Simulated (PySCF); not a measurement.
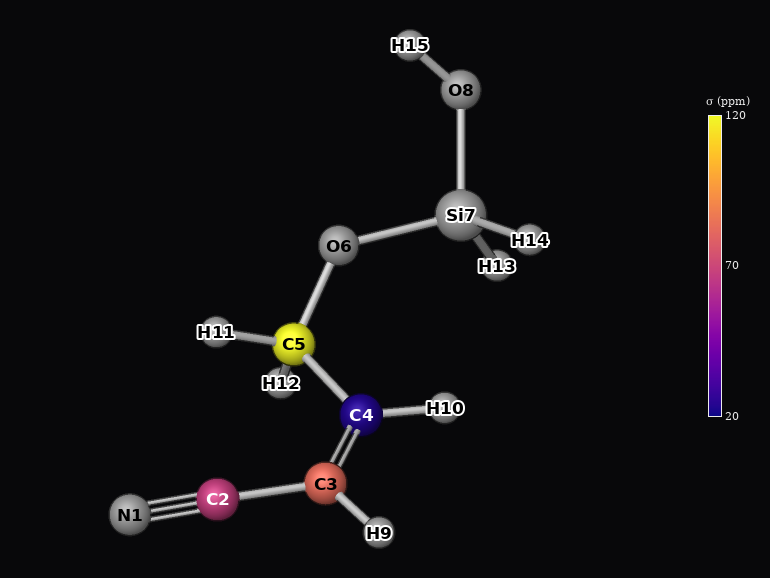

Atoms are coloured by their isotropic NMR shieldings (C only, the others grey). Geometry: an image of a reaction path computed with GFN2-xTB, not a minimum. Properties computed with GIAO PBE0/pcSseg-1 NMR shielding, non-relativistic, gas phase (PySCF 2.14.0).

List the isotropic NMR shieldings of the C atoms.

| atom | σ (ppm) |
| --- | --- |
| C2 | 67.6 |
| C3 | 82.6 |
| C4 | 23.4 |
| C5 | 118.9 |

Run time: the PBE0/pcSseg-1 NMR shielding run behind this (15 atoms in its input) needed 21 s of wall time on one thread of Arm Neoverse V1, with a peak memory of 0.83 GiB. The host was shared, so the time is rough.
